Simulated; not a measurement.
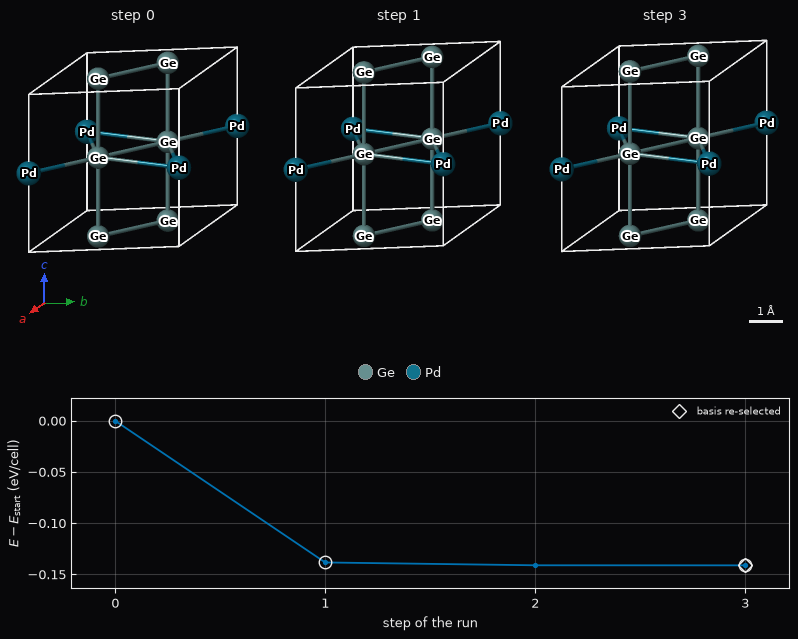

Frames of a relaxation of crystalline Ge₄Pd (a generated structure, set up in P6/mmm) (coarse preliminary run), marked on the history of the run. A ball-and-stick model of the cell of the calculation, seen slightly off an axis.

Level of theory: DFT PBE, scalar-relativistic, plane waves, PAW.

Input file:
```yaml
crystal:
  lattice:
    - [4.7163893253, 0.0, 0.0]
    - [-2.3581946626, 4.0845129698, 0.0]
    - [0.0, 0.0, 5.1439762455]
  atoms:
    - { symbol: Ge, position: [0.3333333333, 0.6666666667, 0.5] }
    - { symbol: Ge, position: [0.6666666667, 0.3333333333, 0.5] }
    - { symbol: Ge, position: [0.3333333333, 0.6666666667, 0.0] }
    - { symbol: Ge, position: [0.6666666667, 0.3333333333, 0.0] }
    - { symbol: Pd, position: [0.0, 0.0, 0.5] }
basis:
  ecutwfc: 420
kpoints:
  mp_grid: { grid: [6, 6, 4] }
hamiltonian:
  xc: pbe
scf:
  occupations: { method: gaussian, width: 0.1 }
  lower_state_search: "off"
output:
  forces: true
  stress: true
  eigenvalues: true
relax:
  adjacent_minimum: "off"
  f_tol: 0.04
  max_steps: 70
  cell: { stress_tol: 0.4 }
```

Command:
```bash
dft run input.yaml --threads 1 --pin off --max-ram 2560MiB --backend cpu --events-out ev --progress --plain --runs-dir out
```

**Describe the path.**

The atoms keep their places relative to the cell (all moves are under 0.005 Å). The volume changes by +0.6 %, with a = b 4.716 → 4.632 Å (−1.8 %), c 5.144 → 5.364 Å (+4.3 %). Near-neighbour distances that change, for instance: Ge1–Ge3 2.572 → 2.682 Å, Ge1–Pd5 2.723 → 2.674 Å, Ge1–Ge2 2.723 → 2.674 Å. The space group stays P6/mmm (No. 191). Over 2 accepted moves (3 points after the start) the energy falls by 0.141 eV per cell of the calculation. All forces vanish by symmetry, so only the cell relaxes. The pressure goes from 0.35 to −0.05 GPa. At 1 point the geometry stayed and the basis and grid were re-selected for the new cell (energy shift of 0.1 meV per cell of the calculation at most each time). The run took 25 s on 1 thread of Intel(R) Xeon(R) Processor @ 2.70GHz (shared host), peak memory 0.43 GiB. Energy changes below include the shifts from bases selected anew. From step 0 to 1: volume −0.3 %, energy −0.138 eV per cell of the calculation. From step 1 to 3: volume +0.9 %, energy −2.8 meV per cell of the calculation.
